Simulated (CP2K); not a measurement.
# C2H7AlO (SMILES C[CH](O)[AlH2]): PM6

Aim: the vertical electron affinity of C2H7AlO at PM6, from 2 runs. 

The results are computed with CP2K 2026.2.

6 further runs of the same task are left out: 2 that didn't finish, 4 set aside as unsound or not needed.

## Step 1: The structure to begin with

The species is C2H7AlO (11 atoms), meant as a singlet with charge 0. SMILES: `C[CH](O)[AlH2]`. The shape comes from a force field and isn't a relaxed structure. This is one conformer, not always the lowest.

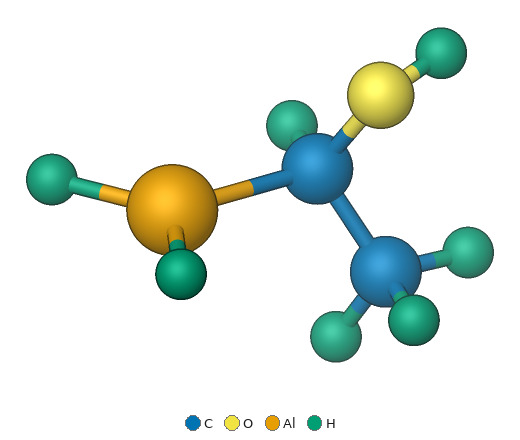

The structure, seen from a chosen angle (carbon blue, oxygen yellow, aluminium amber, hydrogen teal).

## Step 2: Energy and gradient at PM6

Contents of molecule.xyz:

```xyz
11

C     -0.768200     0.937900     0.177400
C     -0.087400    -0.344200     0.368500
O      0.805400    -0.227000     1.405100
Al     0.979200    -0.855100    -1.293400
H     -1.539800     0.889500    -0.689300
H     -1.377600     1.263400     1.085600
H     -0.067500     1.799200    -0.054000
H     -0.781100    -1.132300     0.576500
H      0.319000    -0.246800     2.304200
H      2.044000     0.092800    -1.850200
H      0.539300    -2.234300    -2.009700
```

Contents of molecule.inp:

```
&GLOBAL
    PROJECT_NAME molecule
    RUN_TYPE ENERGY_FORCE
    PRINT_LEVEL MEDIUM
&END GLOBAL

&FORCE_EVAL
    METHOD Quickstep
    &DFT
        CHARGE 0
        MULTIPLICITY 1
        &QS
            METHOD PM6
            EPS_DEFAULT 1.0E-10
            &SE
                &COULOMB
                    CUTOFF [angstrom] 50
                    RC_RANGE [angstrom] 0
                &END COULOMB
                &EXCHANGE
                    CUTOFF [angstrom] 50
                    RC_RANGE [angstrom] 0
                &END EXCHANGE
            &END SE
        &END QS
        &POISSON
            PERIODIC NONE
            POISSON_SOLVER ANALYTIC
        &END POISSON
        &SCF
            SCF_GUESS ATOMIC
            EPS_SCF 1.0E-06
            MAX_SCF 100
            ADDED_MOS 4
            &DIAGONALIZATION
                ALGORITHM STANDARD
            &END DIAGONALIZATION
            &MIXING
                METHOD DIRECT_P_MIXING
                ALPHA 0.4
            &END MIXING
        &END SCF
        &PRINT
            &MOMENTS
                PERIODIC F
                REFERENCE COM
                MAX_MOMENT 1
            &END MOMENTS
            &MO ON
                ENERGIES T
                OCCUPATION_NUMBERS T
                NDIGITS 6
                &EACH
                    QS_SCF 0
                &END EACH
                ADD_LAST NUMERIC
            &END MO
            &HIRSHFELD OFF
            &END HIRSHFELD
        &END PRINT
    &END DFT
    &SUBSYS
        &CELL
            ABC [angstrom] 13.6 14 14.3
            PERIODIC NONE
        &END CELL
        &TOPOLOGY
            COORD_FILE_NAME molecule.xyz
            COORD_FILE_FORMAT XYZ
            &CENTER_COORDINATES
            &END CENTER_COORDINATES
        &END TOPOLOGY
    &END SUBSYS
    &PRINT
        &FORCES ON
        &END FORCES
    &END PRINT
&END FORCE_EVAL
```

On the command line:

```console
OMP_NUM_THREADS=1 cp2k.psmp -i molecule.inp -o molecule.out
```

The log of the run:

```text
CP2K| version string:                                       CP2K version 2026.2
[...]
 GLOBAL| Method name                                                        CP2K
[...]
 GLOBAL| Run type                                                   ENERGY_FORCE
[...]
                             - Atoms:                                         11
[...]
                             - Spherical basis functions:                     28
[...]
 Number of electrons:                                                         24
[...]
     1 P_Mix/Diag. 0.40E+00    0.0     0.68155518       -18.5555983602 -1.86E+01
[...]
    17 DIIS/Diag.  0.15E-06    0.0     0.00000019       -25.0105826076 -1.76E-12
  *** SCF run converged in    17 steps ***
  Core-core repulsion energy [eV]:                           1475.86539655605679
  Core Hamiltonian energy [eV]:                             -1111.18523587103186
  Two-electron integral energy [eV]:                        -2090.50544899235865
  Electronic energy [eV]:                                   -2156.43796036721142
  Total energy [eV]:                                         -680.57256381115451
  Atomic reference energy [eV]:                               680.98732088583256
  Heat of formation [kcal/mol]:                                 9.56452611702917
[...]
 SE_DIPOLE| Moment [Debye]          1.58099641       0.04868752       0.51613570
 SE_DIPOLE| Derivative [a.u.]       0.00000000       0.00000000       0.00000000
 ENERGY| Total FORCE_EVAL ( QS ) energy [hartree]            -25.010582607586862
 FORCES| Atomic forces [hartree/bohr]
 FORCES|   Atom     x               y               z               |f|
 FORCES|      1 -4.11830960E-02  4.91841993E-02 -2.65410209E-02   6.94230412E-02
 FORCES|      2  6.29938432E-03 -2.03170160E-02 -3.93253128E-02   4.47095472E-02
 FORCES|      3  3.19490028E-02 -5.03957639E-03  4.33872337E-02   5.41164315E-02
 FORCES|      4 -2.77574070E-02 -1.76966548E-02  2.19212202E-02   3.95497804E-02
 FORCES|      5  1.80204926E-02  3.76007796E-03  2.08731145E-02   2.78309764E-02
 FORCES|      6  1.27671464E-02 -6.29922417E-03 -1.55990048E-02   2.11189299E-02
 FORCES|      7 -1.08400467E-02 -1.29919099E-02  5.11819019E-03   1.76774491E-02
 FORCES|      8 -1.51860976E-02 -1.97952377E-02  2.04922071E-03   2.50333438E-02
 FORCES|      9  8.84462812E-03  1.63366942E-03 -1.67064419E-02   1.89737061E-02
 FORCES|     10  1.13018785E-02  9.48059419E-03 -5.30815383E-03   1.56777110E-02
 FORCES|     11  5.78411451E-03  1.80810782E-02  1.01309549E-02   2.15178441E-02
 FORCES| Sum     5.89805982E-17 -5.55111512E-17 -1.00613962E-15
 FORCES| Total atomic force                                       1.00939444E-15
[...]
```

It took 0.49 s on 1 thread of Arm Neoverse N1, shared host; peak memory 0.14 GiB.

## Step 3: The doublet anion, same level

molecule.xyz is that of step 2.

Contents of gas.inp:

```
&GLOBAL
    PROJECT gas
    RUN_TYPE ENERGY_FORCE
    PRINT_LEVEL MEDIUM
&END GLOBAL

&FORCE_EVAL
    METHOD QS
    &DFT
        CHARGE -1
        MULTIPLICITY 2
        LSD T
        &QS
            METHOD PM6
            EPS_DEFAULT 1.0E-10
            &SE
                &COULOMB
                    CUTOFF [angstrom] 50
                    RC_RANGE [angstrom] 0
                &END COULOMB
                &EXCHANGE
                    CUTOFF [angstrom] 50
                    RC_RANGE [angstrom] 0
                &END EXCHANGE
            &END SE
        &END QS
        &POISSON
            PERIODIC NONE
            POISSON_SOLVER ANALYTIC
        &END POISSON
        &SCF
            SCF_GUESS ATOMIC
            EPS_SCF 1.0E-06
            MAX_SCF 80
            &DIAGONALIZATION
                ALGORITHM STANDARD
            &END DIAGONALIZATION
            &MIXING
                METHOD DIRECT_P_MIXING
                ALPHA 0.4
            &END MIXING
        &END SCF
        &PRINT
            &MOMENTS
                PERIODIC F
                REFERENCE COM
                MAX_MOMENT 1
            &END MOMENTS
            &MO ON
                ENERGIES T
                OCCUPATION_NUMBERS T
                NDIGITS 6
                &EACH
                    QS_SCF 0
                &END EACH
                ADD_LAST NUMERIC
            &END MO
            &HIRSHFELD OFF
            &END HIRSHFELD
        &END PRINT
    &END DFT
    &SUBSYS
        &CELL
            ABC [angstrom] 13.6 14 14.3
            PERIODIC NONE
        &END CELL
        &TOPOLOGY
            COORD_FILE_NAME molecule.xyz
            COORD_FILE_FORMAT XYZ
            &CENTER_COORDINATES
            &END CENTER_COORDINATES
        &END TOPOLOGY
    &END SUBSYS
    &PRINT
        &FORCES ON
        &END FORCES
    &END PRINT
&END FORCE_EVAL
```

On the command line:

```console
OMP_NUM_THREADS=1 cp2k.psmp -i gas.inp > gas.out 2>&1
```

The log of the run:

```text
CP2K| version string:                                       CP2K version 2026.2
[...]
 GLOBAL| Method name                                                        CP2K
[...]
 GLOBAL| Run type                                                   ENERGY_FORCE
[...]
                             - Atoms:                                         11
[...]
                             - Spherical basis functions:                     28
[...]
 Number of electrons:                                                         13
[...]
     1 P_Mix/Diag. 0.40E+00    0.0     0.35022143       -17.8393386959 -1.78E+01
[...]
    24 DIIS/Diag.  0.25E-06    0.0     0.00000088       -24.9975260538 -2.55E-11
  *** SCF run converged in    24 steps ***
  Core-core repulsion energy [eV]:                           1475.86539655605679
  Core Hamiltonian energy [eV]:                             -1126.71496673314186
  Two-electron integral energy [eV]:                        -2058.73541347358605
  Electronic energy [eV]:                                   -2156.08267346993489
  Total energy [eV]:                                         -680.21727691387832
  Atomic reference energy [eV]:                               680.98732088583256
  Heat of formation [kcal/mol]:                                17.75763725485270
[...]
 SE_DIPOLE| Moment [Debye]          3.86513580      -2.38660698      -4.01989334
 SE_DIPOLE| Derivative [a.u.]       0.00000000       0.00000000       0.00000000
 ENERGY| Total FORCE_EVAL ( QS ) energy [hartree]            -24.997526053791027
 FORCES| Atomic forces [hartree/bohr]
 FORCES|   Atom     x               y               z               |f|
 FORCES|      1 -4.70633327E-02  5.66730447E-02 -1.81452238E-02   7.58685734E-02
 FORCES|      2  1.86333035E-03 -2.14096406E-02 -4.12640437E-02   4.65248967E-02
 FORCES|      3  3.00479882E-02 -2.94884021E-03  5.48017784E-02   6.25684598E-02
 FORCES|      4 -1.85735638E-02 -2.42786636E-02  9.48402130E-03   3.20058970E-02
 FORCES|      5  2.02734495E-02  2.42542813E-03  2.05496099E-02   2.89686369E-02
 FORCES|      6  1.24508185E-02 -5.87116365E-03 -1.55012489E-02   2.07311881E-02
 FORCES|      7 -1.05761697E-02 -1.52817240E-02  3.93051607E-03   1.89956682E-02
 FORCES|      8 -1.41518916E-02 -1.83667498E-02  2.26209007E-03   2.32965788E-02
 FORCES|      9  1.02604316E-02  2.03983195E-03 -1.89799977E-02   2.16720484E-02
 FORCES|     10  1.13942726E-02  1.15107413E-02 -6.13519101E-03   1.73195607E-02
 FORCES|     11  4.07466715E-03  1.55077358E-02  8.99768936E-03   1.83861686E-02
 FORCES| Sum    -6.17561557E-16  5.06539255E-16 -1.38777878E-16
 FORCES| Total atomic force                                       8.10693280E-16
[...]
```

Run time: 0.53 s. Hardware: 1 thread of Arm Neoverse N1, shared host; peak memory 0.14 GiB.

## Step 4: Outcome

At PM6:

| quantity | value |
| --- | --- |
| singlet C2H7AlO: total energy | -25.01058 Eh |
| singlet C2H7AlO: dipole moment | 1.66 D |
| singlet C2H7AlO: HOMO energy | -9.66 eV |
| singlet C2H7AlO: LUMO energy | 0.77 eV |
| singlet C2H7AlO: HOMO–LUMO gap | 10.43 eV |
| singlet C2H7AlO: heat of formation at this unrelaxed shape | 9.6 kcal/mol |
| singlet C2H7AlO: largest force on an atom | 3.570 eV/Å |
| doublet anion: total energy | -24.99753 Eh |
| doublet anion: HOMO energy (highest over α and β) | -0.01 eV |
| doublet anion: heat of formation at this unrelaxed shape | 17.8 kcal/mol |
| doublet anion: largest force on an atom | 3.901 eV/Å |
| vertical electron affinity (to the doublet anion) | -0.355 eV |

**Reading.** The anion lies 0.36 eV (34.3 kJ/mol) above the neutral: the electron isn't bound at this level. The largest force (singlet C2H7AlO) is 3.57 eV/Å: the shape isn't a stationary point for this species at this level.
